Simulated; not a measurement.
# ScAs (model cell, started as CsCl type): a soft mode frozen in, part 3 of 3

Wanted: the energy along a soft mode of ScAs (model cell, started as CsCl type) and the structure at the end.

DFT PBE, scalar-relativistic, plane waves, PAW; PAW set soft_1.

So far. Step 5 (Energy along the mode, all amplitudes (two of the runs …): The lowest of the steps tried is at 0.32 Å, 28.0 meV/atom below the parent; the bottom of the well need not coincide with a step. Step 7 (The new phase in its own primitive cell): The largest force component left is 0.27 meV/Å and the pressure is 0.000 GPa, within the tolerances set. The cell now holds 19.81 Å³/atom. The relaxed cell has a, b, c = 6.981, 3.566, 3.184 Å (conventional setting).

The structure was built from a prototype and need not be the compound's stable phase.

## Step 8: Modes of the new phase, k-mesh 6×12×14

A relaxed structure may still be a saddle point, so its zone-centre modes are computed. No field response is asked, since the mesh shows no gap.

Contents of input.yaml:

```yaml
crystal:
  lattice:
    - [6.9812012644, 0.0, 0.0]
    - [0.0, 3.5662368495, 0.0]
    - [0.0, 0.0, 3.1835353718]
  atoms:
    - { symbol: Sc, position: [0.75, 0.0, 0.8626175663] }
    - { symbol: Sc, position: [0.25, 0.0, 0.1373824337] }
    - { symbol: As, position: [0.5, 0.5, 0.5] }
    - { symbol: As, position: [0.0, 0.5, 0.5] }
kpoints:
  mp_grid: { grid: [6, 12, 14] }
hamiltonian:
  xc: pbe
  pseudopotentials: { kind: paw, paw: { folder: soft_1 } }
scf:
  occupations: { method: methfessel_paxton, width: 0.2 }
output:
  eigenvalues: true
phonons:
  method: dfpt
```

The run is started by

```sh
> dft run input.yaml --threads 4 --pin off --max-ram 10240MiB --backend cpu --events-out ev --progress --plain --runs-dir out
```

Numbers of over 12 decimals in the logs are rounded to 6 here.

Log:

```text
zone centre: on kpoints.mp_grid the ground state, and the responses unless they are solved on pairs of k-points, stand on 308 of the mesh's 1008 k-points, reduced under 2 symmetry operations, with k and −k counted as one. Each operation leaves every solved displacement unchanged or reverses it
[...]
Crystal: 4 atoms, lattice volume = 79.259 Å³
Basis set: ecut = 420 eV, 1515 PW (Γ), exchange–correlation on 96×48×48 points (8 copies of the dense FFT grid, shifted against one another)
Bands: 32, of which v1, the nominal top of the filled ones, is band 26 counted from 1 (25 counted from 0)
Symmetry: 8 space group operations
k-points: 308 of 1008 (irreducible under 2 space group operations, time reversal used)
[...]
SCF iter   1: F=—  HF=-13988.642139 eV  |F-HF|=—  |Δ(HF+E_count)|=         —  Δρ=5.55e-2  dr2=4.17e0  ethr=3.10e-3  ⟨swp⟩=5.1  Hψ=32136  notcnv=0
[...]
SCF iter  12: F=-13987.706847 eV  HF=-13987.706847 eV  |F-HF|=5.46e-12  |Δ(HF+E_count)|=  1.82e-12  S|Δr|=    0.00e0  Δρ=5.09e-8  dr2=2.95e-12  ethr=1.00e-12  ⟨swp⟩=6.1  Hψ=40692  notcnv=0
SCF 1 converged in 12 iterations: F = -13987.706847 eV  dr2 = 2.95e-12
[...]
DFPT response loops at Γ: preconditioner auto → Kerker (q_TF=auto, 2.543 Å⁻¹) (partly filled bands, converged f_vac=0.000); β = 1.00, the filter's whole step (`scf.mixing.beta` (0.50) is not read by the response loops under this deck's `scf.mixing.preconditioner`; to damp them name `kerker` or `kerker_dos`, under which they read `scf.mixing.beta`, and type it under 1.00, their step now; both keys bind the ground state too); Broyden in place of MSR1
SCF converged after 12 iterations
[...]
Free energy (F): -13987.706847 eV
[...]
Internal energy: -13987.706576 eV  (E = F + TS)
E sigma→0 (E₀):  -13987.706779 eV
Entropy (-TS):   -0.000271 eV (-0.068 meV/atom)
Fermi energy:    11.719943 eV
[...]
--- Band table (eV; the first three rows and the last of 308) ---
  k-point 0: bands = [... 22 lower, 10.8521, 10.9526, 11.1070, 11.3434, 11.4066, 12.8401, 13.6478, 13.7179, ... 2 higher]
  k-point 1: bands = [... 22 lower, 10.6480, 11.0078, 11.0876, 11.3889, 11.4599, 12.2850, 13.6506, 13.7092, ... 2 higher]
  k-point 2: bands = [... 22 lower, 10.2199, 11.0308, 11.1348, 11.2491, 11.3735, 11.7390, 13.3536, 13.6530, ... 2 higher]
  k-point 307: bands = [... 22 lower, 7.9989, 7.9989, 9.4980, 9.4980, 12.1067, 12.1067, 13.8277, 13.8277, ... 2 higher]
--- Phonons (Γ-DFPT): 6 representative perturbations + reference, on 308 of 1008 k-points (Σ response iterations 18) ---
  k mesh reduced under 2 symmetry operations, with k and −k counted as one. Each operation leaves every solved displacement unchanged or reverses it
  ASR residual: 2.211e-5 → 0.000e0 eV/Å²; symmetrization residual: 1.962e-6 eV/Å²
  ASR residual per site (eV/Å²): 8.94e-6 8.94e-6 2.21e-5 2.21e-5
  Γ frequencies (cm⁻¹): -38.78 0.00 0.00 0.00 99.92 120.85 121.30 131.65 190.90 206.99 214.46 218.06
  non-analytic LO–TO correction: not included (Born effective charges unavailable; polar crystals: no LO–TO splitting at Γ)
```

Elapsed: 1.9 min, on 4 threads of Arm Neoverse V2, shared host; peak memory 2.8 GiB; 7.2 min of CPU time.

This step gave:

| Property | Result |
| --- | --- |
| sum-rule residual before enforcement | 2.21e-5 eV/Å² |
| point group | mmm |
| highest optical mode at the zone centre (no LO-TO term) | 218.1 cm⁻¹ |
| lowest optical zone-centre mode | -38.78 cm⁻¹ |

Patterns of degenerate modes are one choice out of their space. The modes at Γ (shares of kinetic energy by element, %) (negative means imaginary):

| mode | frequency (cm⁻¹) | symmetry | Sc % | As % |
| --- | --- | --- | --- | --- |
| 1 | -38.8 | B3u | 8 | 92 |
| 2 | 0.0 | acoustic | 38 | 62 |
| 3 | 0.0 | acoustic | 37 | 63 |
| 4 | 0.0 | acoustic | 38 | 62 |
| 5 | 99.9 | Au | 0 | 100 |
| 6 | 120.8 | B1u | 37 | 63 |
| 7 | 121.3 | Ag | 100 | 0 |
| 8 | 131.7 | B3g | 100 | 0 |
| 9 | 190.9 | B2u | 62 | 38 |
| 10 | 207.0 | B3u | 54 | 46 |
| 11 | 214.5 | B1u | 26 | 74 |
| 12 | 218.1 | B2g | 100 | 0 |

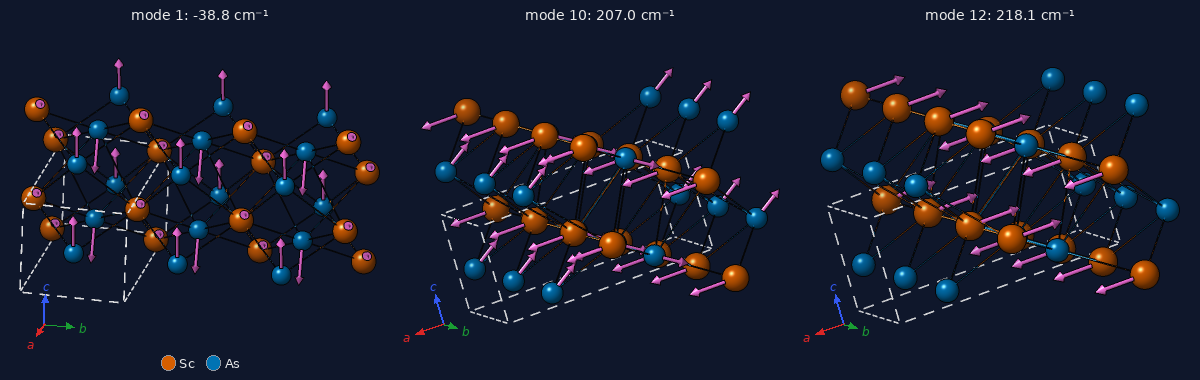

Displacement patterns of modes 1, 10 and 12 at Γ; arrows are exaggerated. 1×3×2 cells are drawn. Some periodic images of atoms are drawn too.

Before it was imposed, the acoustic sum rule was missed by 2.2e-5 eV/Å². Small misses are needed for a sound result but don't prove that mesh and cutoff are converged. The lowest optical mode is imaginary, 38.8i cm⁻¹, so the energy falls along it.

## Step 9: Outcome

* unstable mode of the parent: q = (0, 0, -0.5), 139i cm⁻¹
* depth at the lowest point sampled: 28.0 meV/atom
* largest atomic shift at that point: 0.32 Å
* space group reached (within 0.01 Å): Pmma
* energy gained over the parent (first relaxation, on the mesh of the frozen mode): 58.1 meV/atom
* volume per atom, phase reached: 19.8 Å³
* lowest optical zone-centre mode, phase reached: -38.8 cm⁻¹
* highest optical mode at the zone centre (no LO-TO term), phase reached: 218 cm⁻¹

Along this mode the structure falls into Pmma, 58.1 meV/atom below the parent. At the parent's cell the well is 28.03 meV/atom deep on the steps tried, with its lowest point at a shift of 0.32 Å. Relaxing atoms and cell changes the gain by +30.09 meV/atom against the lowest step (energies at zero smearing). The new phase still has an imaginary mode at the zone centre of its cell, so it is a saddle point on the way to a lower structure. Of the 4 patterns followed to their end from this parent, this one ends 262 meV/atom above the lowest, P6_3/mmc. Each path keeps the symmetry of its pattern, so a lower phase may lie along a pattern not tried. With no gap, or one that is small against the smearing, the frequencies hang on the k mesh and the smearing, most of all near Kohn anomalies. The starting cell was built on a prototype and not taken from a measurement, so the phase need not exist.

[Logs are printed without paths, hosts, clocks, repeated set-up lines and the standing remarks that a program may print on its own settings, such as how far it seeks lower states.]

[Hosts, paths, dates, database ids (printed as entryN), source tags and the programs' standing remarks are cut or masked in the printed files.]
